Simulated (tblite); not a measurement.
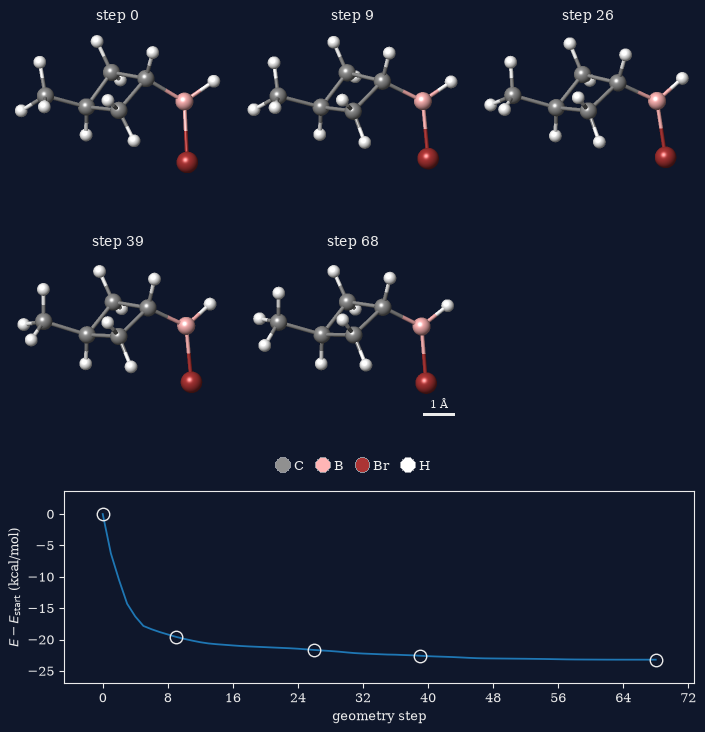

Frames of a relaxation of C5H10BBr, marked on the history of the run. Style: ball-and-stick. Shown at a tilt.

The calculation used tblite 0.8.0, GFN2-xTB geometry optimisation, gas phase. 

> Describe the path.

The energy falls by 23.2 kcal/mol in 68 geometry steps. An H atom moves most after the best rigid fit: 0.77 Å. Largest moves by element: H 0.77 Å, Br 0.44 Å, C 0.20 Å, B 0.08 Å. Among the contacts that change: Br–H 2.224 → 2.882 Å, B–Br 1.985 → 1.863 Å, C–C 1.497 → 1.565 Å, C–C 1.501 → 1.538 Å. Bond angles that change, for instance: B–C–C 108.2° → 119.6°, H–C–H 115.6° → 108.5°, C–C–H 109.7° → 115.7°. Among other motions, torsion angles change about C–C by about 40°. From step 0 to 9: the Br atom moves most (0.30 Å), energy −19.6 kcal/mol. From step 9 to 26: an H atom moves most (0.26 Å), energy −2.09 kcal/mol. From step 26 to 39: an H atom moves most (0.26 Å), energy −0.92 kcal/mol. From step 39 to 68: an H atom moves most (0.27 Å), energy −0.62 kcal/mol.

The GFN2-xTB geometry optimisation behind this (17 atoms in its input) needed 0.75 s of wall time on one thread of Arm Neoverse N1, with a peak memory of 0.18 GiB. The host was shared with other jobs, which can slow a run.
